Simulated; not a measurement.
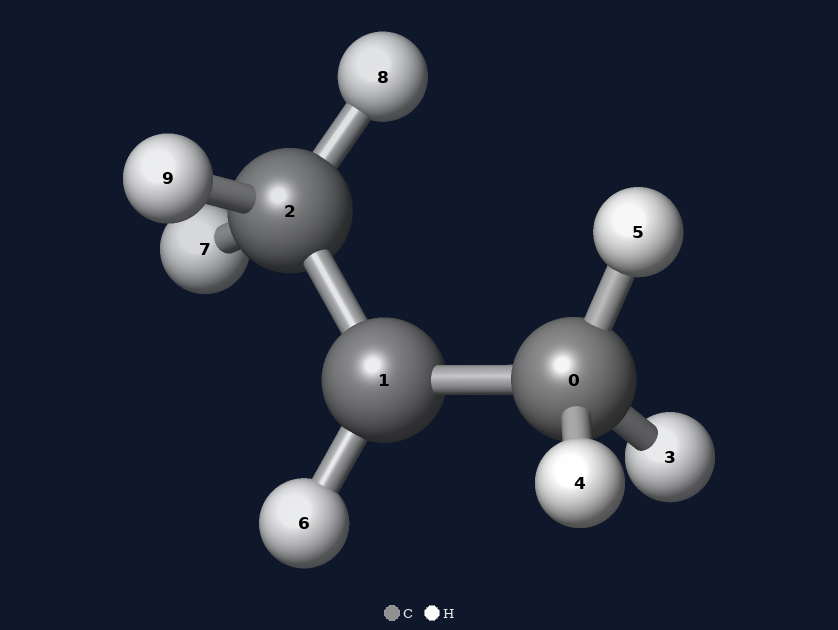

The structure as it stands in the input. Atoms are numbered from 0, in the order of the input.

The calculation was set up as follows.

```yaml
crystal:
  periodic: [false, false, false]
  atoms:
    - {symbol: C, position_ang: [-0.816222, 0.873416, -0.464489]}
    - {symbol: C, position_ang: [0.173516, -0.154684, -0.422513]}
    - {symbol: C, position_ang: [0.696186, -0.765039, 0.757617]}
    - {symbol: H, position_ang: [-1.706287, 0.291696, -0.812734]}
    - {symbol: H, position_ang: [-0.666277, 1.585515, -1.282344]}
    - {symbol: H, position_ang: [-1.064379, 1.329330, 0.491901]}
    - {symbol: H, position_ang: [0.566060, -0.506582, -1.379739]}
    - {symbol: H, position_ang: [0.930667, -1.826511, 0.627342]}
    - {symbol: H, position_ang: [0.174433, -0.528017, 1.682604]}
    - {symbol: H, position_ang: [1.712315, -0.299113, 0.802346]}
basis:
  gaussian: {orbitals: def2-SVP}
total_charge: 1
hamiltonian: {xc: {name: r2SCAN}, dispersion: d4}
md: {timestep: 1 fs, n_steps: 50, ensemble: nve, temperature: 700, initial_velocities: maxwell_boltzmann, seed: 799}
```

It was started with:

```sh
dft run in.yaml --threads 2 --pin off --events-out ev --progress --plain --max-ram 32768MiB --backend cpu
```

Output (its end):

```
mean field -3211.40062463 eV, -118.0167961897 hartree, gradient 2.3e-5 eV, S^2 0.000000; 1 other end points of the search recorded, 0 dependent functions left out
the calculation of the forces begins
reference -3211.40063298 eV, -118.0167964966 hartree; 12, 12 occupied and 65, 65 virtual orbitals, 880 factors
md step    50: t =    50.00 fs  T =   185.5 K  F+E_penalty+E_count = -3211.42456409 eV  E_kin = 0.191809 eV  conserved = -3211.23275510 eV  (28 SCF iters, 3 dispersion substeps)
Total energy: -3211.42457244 eV, -118.0176762554 hartree
Atom 0 at    -0.871412     0.904749    -0.495205 Å, force     0.875174    -1.442812     0.471078 eV/Å
Atom 1 at     0.189631    -0.124051    -0.397998 Å, force    -1.409021     1.294110     2.656166 eV/Å
Atom 2 at     0.744283    -0.804138     0.776705 Å, force     1.112630     1.470257     1.120080 eV/Å
Atom 3 at    -1.701544     0.334364    -0.957398 Å, force    -0.419602    -0.735033     0.031654 eV/Å
Atom 4 at    -0.781735     1.524667    -1.396314 Å, force     0.524917     0.651444     0.102215 eV/Å
Atom 5 at    -1.288049     1.346423     0.427427 Å, force     0.395321     0.058728    -0.208709 eV/Å
Atom 6 at     0.616046    -0.398915    -1.304540 Å, force     0.899155    -0.803072    -2.340270 eV/Å
Atom 7 at     0.677062    -1.922301     0.704059 Å, force    -0.094555     0.365145    -0.161153 eV/Å
Atom 8 at     0.339516    -0.407227     1.804520 Å, force     0.814882    -0.815727    -1.813008 eV/Å
Atom 9 at     1.977722    -0.703162     0.698052 Å, force    -2.698901    -0.043040     0.141947 eV/Å
Dipole moment:     0.032683    -0.109939    -0.166730 e Å
```

The run converged.

The run behind this (10 atoms in its input) needed 1.7 min (wall time) on 2 threads (processor not recorded). The program was a development build.
